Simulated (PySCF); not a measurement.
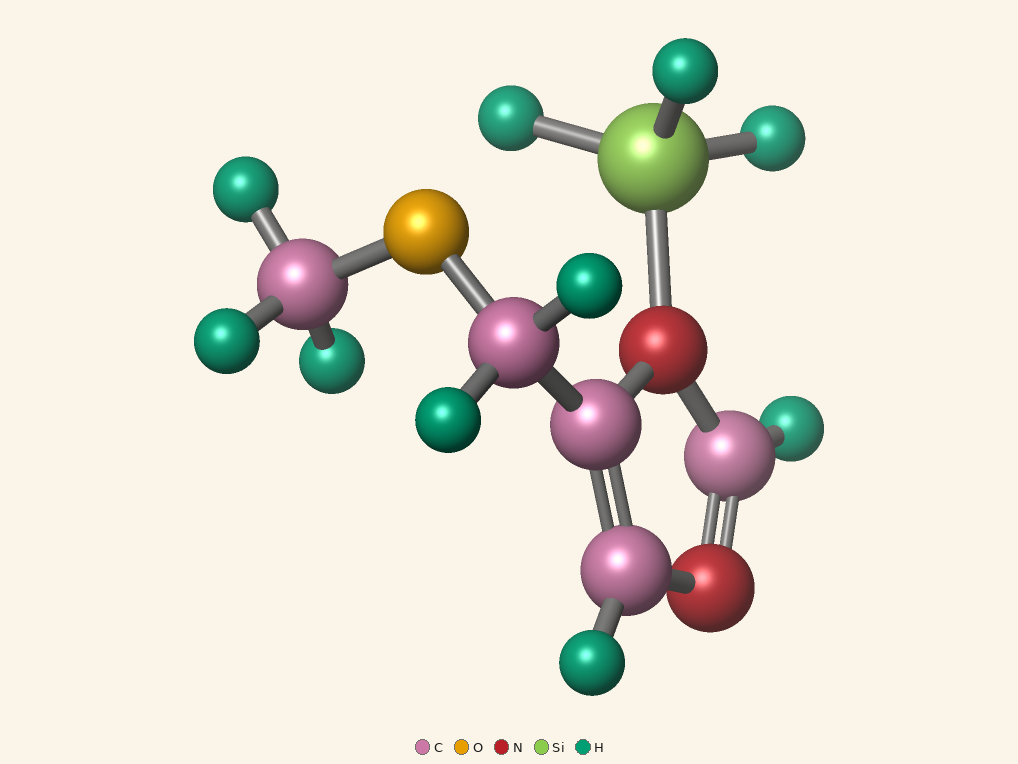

Computed geometry: PBE0-D3(BJ)/def2-SVP optimisation. No frequency run is at hand to confirm it as a minimum.

Give the structural formula.

SMILES: COCc1cncn1[SiH3]

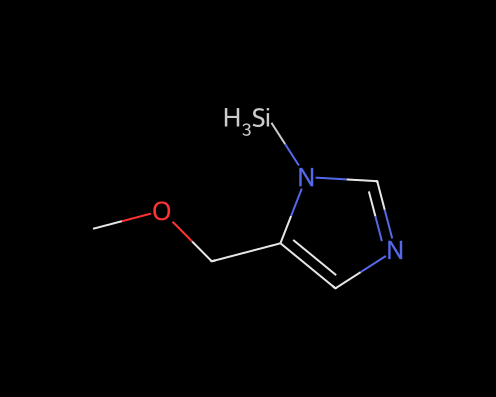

Cost: the PBE0-D3(BJ)/def2-SVP geometry optimisation behind this (19 atoms in its input) took 3.3 min of wall time on one thread of Arm Neoverse N1, with a peak memory of 0.76 GiB. The host was shared with other jobs, which can slow a run.
